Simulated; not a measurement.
**TiTe₂: single-point calculation**

The run: single-point calculation of TiTe₂ (3 atoms in the cell). Method and program: DFT, PBE, plane waves, PAW, no spin polarisation.

The structure was built on a prototype by a generator; it need not be a known phase. Some settings of this run were made unusual or wrong on purpose.

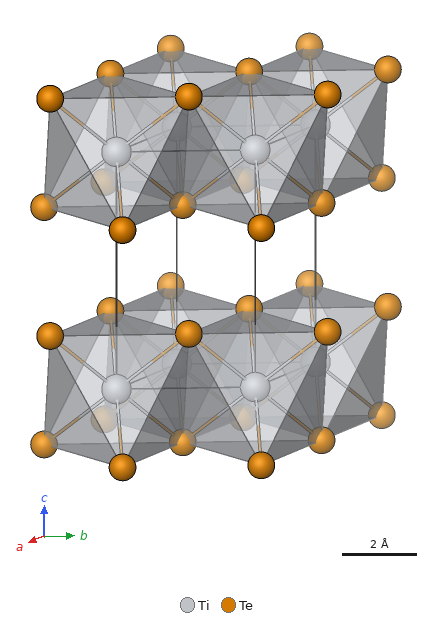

*The structure (polyhedral view of the cell of the calculation, seen slightly off an axis; polyhedra are completed across the faces of the cell). An atom can appear more than once, as a periodic image.*

**The input**
```yaml
crystal:
  lattice:
    - [3.762395686945, 0.0, 0.0]
    - [-1.881197843473, 3.258330243983, 1.989311966066e-34]
    - [0.0, 3.705633880121e-34, 6.54854099331]
  atoms:
    - { symbol: Ti, position: [-3.246484956746e-35, 1.270661908837e-35, -6.434446986835e-86] }
    - { symbol: Te, position: [0.3333333333333, 0.6666666666667, 0.2622674886819] }
    - { symbol: Te, position: [0.6666666666667, 0.3333333333333, 0.7377325113181] }
basis:
  ecutwfc: 420
  ecutrho_ratio: 4
kpoints:
  mp_grid: { grid: [8, 8, 4] }
hamiltonian:
  xc: pbe
scf:
  occupations: { method: methfessel_paxton, width: 2.0 }
  max_iter: 60
output:
  forces: true
  stress: true
```

Machine: 4 threads of Arm Neoverse V1, 24 GiB of memory available, shared host.

Run as:
```bash
dft run input.yaml --threads 4 --pin off --max-ram 8192MiB --backend cpu --events-out ev --progress --plain --runs-dir out
```

**Output**
```
band count auto-derived: 35 (N_el = 44.0; filled up to band 22; 26 by the electrons, moments and atoms)
Engine: dft, aarch64-unknown-linux-gnu
Pseudopotentials: kind: paw
Pseudopotential: Ti, paw, valence charge 12, recommended cutoff 420 eV (normal), Ti.paw
Pseudopotential: Te, paw, valence charge 16, recommended cutoff 420 eV (normal), Te.paw
Functional definition: PBE
  parameter kappa = 0.804
  parameter beta = 0.06672455060314922
  exchange = pbe_x(kappa = kappa, mu = beta*pi^2/3)
  correlation = pbe_c(beta = beta)
Crystal: 3 atoms, lattice volume = 80.279 Å³
Basis set: ecut = 420 eV, 1581 PW (Γ), exchange–correlation on 54×54×90 points (8 copies of the dense FFT grid, shifted against one another)
Bands: 35, of which v1, the nominal top of the filled ones, is band 22 counted from 1 (21 counted from 0)
Symmetry: 12 space group operations
Space group: P-3m1 (ITA 164), of the structure as read, at distance tolerance 4.3e-5 Å
k-points: 35 of 256
Non-local potential: Ti, projectors of the file, l = 0: 3, l = 1: 2, l = 2: 3, l = 3: 1
Non-local potential: Te, projectors of the file, l = 0: 2, l = 1: 2, l = 2: 2, l = 3: 2
PAW form: soft (Blöchl's): semilocal exchange-correlation on the pseudo side does not see the compensation charge
PAW one-centre angular grid: Ti, 590 points (default); XC on 64 Gauss nodes
PAW one-centre angular grid: Te, 590 points (default); XC on 64 Gauss nodes
Initial density: superposition of atomic densities (neutral atoms: chi_scale 0, normalization atom), corrected by the library's trained network
Initial wavefunctions: pseudopotential atomic-orbital guess
Functional: x = pbe(κ = 0.804, μ = 0.2195149727645171), c = pbe(β = 0.06672455060314922)
SCF iter   1: F=—  HF=-16461.309581 eV  |F-HF|=—  |Δ(HF+E_count)|=         —  Δρ=9.43e-3  dr2=1.10e-1  ethr=1.77e-3  ⟨swp⟩=6.8  Hψ=5450  notcnv=0
preconditioner: auto → LDOS  [metal: Δε(μ)=0.028 eV  Ē_g=10.375 eV  σ=2.000 eV  W_gap=0.01  n_scr=22 (ndim 8)  ℏωp=16.6 eV  f_vac=0.014  D(μ)=2.39/eV (n_scr^D=22)  β→1.0]
SCF iter   2: F=—  HF=-16461.302249 eV  |F-HF|=—  |Δ(HF+E_count)|=   7.33e-3  S|Δr|=    0.00e0  Δρ=2.08e-3  dr2=4.72e-3  ethr=2.51e-4  ⟨swp⟩=1.0  Hψ=1505  notcnv=0
SCF iter   3: F=—  HF=-16461.302133 eV  |F-HF|=—  |Δ(HF+E_count)|=   1.16e-4  S|Δr|=    0.00e0  Δρ=8.69e-4  dr2=1.37e-3  ethr=1.07e-5  ⟨swp⟩=2.5  Hψ=2097  notcnv=0
SCF iter   4: F=—  HF=-16461.301987 eV  |F-HF|=—  |Δ(HF+E_count)|=   1.46e-4  S|Δr|=    0.00e0  Δρ=4.25e-4  dr2=2.27e-4  ethr=3.12e-6  ⟨swp⟩=1.0  Hψ=1225  notcnv=0
SCF iter   5: F=—  HF=-16461.301962 eV  |F-HF|=—  |Δ(HF+E_count)|=   2.56e-5  S|Δr|=    0.00e0  Δρ=8.35e-5  dr2=1.10e-5  ethr=5.17e-7  ⟨swp⟩=1.0  Hψ=1225  notcnv=0
SCF iter   6: F=—  HF=-16461.301960 eV  |F-HF|=—  |Δ(HF+E_count)|=   2.10e-6  S|Δr|=    0.00e0  Δρ=1.37e-5  dr2=2.89e-7  ethr=2.50e-8  ⟨swp⟩=1.2  Hψ=1248  notcnv=0
SCF iter   7: F=-16461.301960 eV  HF=-16461.301960 eV  |F-HF|=3.78e-10  |Δ(HF+E_count)|=   1.79e-9  S|Δr|=    0.00e0  Δρ=1.02e-6  dr2=7.63e-10  ethr=2.27e-10  ⟨swp⟩=4.9  Hψ=3728  notcnv=0
SCF 1 converged in 7 iterations: F = -16461.301960 eV  dr2 = 7.63e-10
  greatest PAW one-centre occupation: 0.999 electrons in one spin orbital (limit 2), on the Ti atom at site 0 (counted from 0), in its partial waves of l = 0
SCF converged after 7 iterations
Stability not checked: this state was not tested for a lower state beside it, because cold or Methfessel-Paxton smearing, or corrected tetrahedra, fill the levels in a way that the test cannot read (fill_not_monotonic; see scf.lower_state_search)
Free energy (F): -16461.301960 eV
Harris-Foulkes:  -16461.301960 eV  (|F-HF|=3.78e-10)
Internal energy: -16461.700466 eV  (E = F + TS)
E sigma→0 (E₀):  -16461.401586 eV
Entropy (-TS):   0.398506 eV (132.835 meV/atom)
Fermi energy:    10.180746 eV
Step filling:    the computed levels leave a gap of 0.0299 eV = 0.0 smearing widths at the electron count; against every level under it full and every level over it empty, smearing changes F+E_penalty+E_count by +390.661 meV and its σ→0 estimate by +291.034 meV
--- Per-component energies (eV) ---
  E_band       = -667.997029
  E_kinetic    = 633.271523
  E_local      = -3445.984182  (includes V_loc(G=0)·N_el)
  E_nonlocal   = -611.658211
  E_hartree    = 2009.369604
  E_xc         = -346.439522
  E_vxc        = -330.814427  (∫ρ·V_xc dr)
  E_paw        = -10372.797426  (= ΣΔE_a)
  E_vpaw       = -931.549974  (= ΣTr[D̂ρ^β])
  E_aug_tail   = -0.000208  (compensation charges beyond the density's cutoff)
  E_ewald      = -4327.462044
  E_smearing   = 0.398506  (= −TS)
  E_closure    = 0.000000  (closes the sum)
  Σ components = -16461.301960   (vs F -16461.301960, Δ=0.00e0)
--- Forces (eV/Å), atoms counted from 1 ---
  atom   1  Ti     0.00000000     0.00000000     0.00000000
  atom   2  Te     0.00000000     0.00000000     0.02966100
  atom   3  Te    -0.00000000    -0.00000000    -0.02966100
  max |Σ_I F_I| component: 0.00e0 eV/Å
--- Stress (GPa, compression-positive) ---
        0.212222      -0.000000       0.000000
       -0.000000       0.212222       0.000000
        0.000000       0.000000       0.927362
  P = ⅓ Tr σ = 0.4506 GPa (4.506 kbar)
```

**What the run reported**

| quantity | value |
| --- | --- |
| outcome | converged |
| space group (tolerance 0.01 Å) | P-3m1 (164) |
| electrons treated | 44 |
| free energy | −16461.3020 eV |
| Fermi energy | 10.181 eV |
| pressure | 0.45 GPa |
| largest force (length of the vector) | 0.030 eV/Å |
| wall time | 1.6 s (CPU time 5.7 s) |
| peak memory | 0.42 GiB |

This input holds a deliberate fault: a smearing of electronvolts (`scf.occupations`). So wide a smearing fills empty bands and washes out gaps and moments. The run converged all the same; its numbers are those of the faulty input and shouldn't be used.
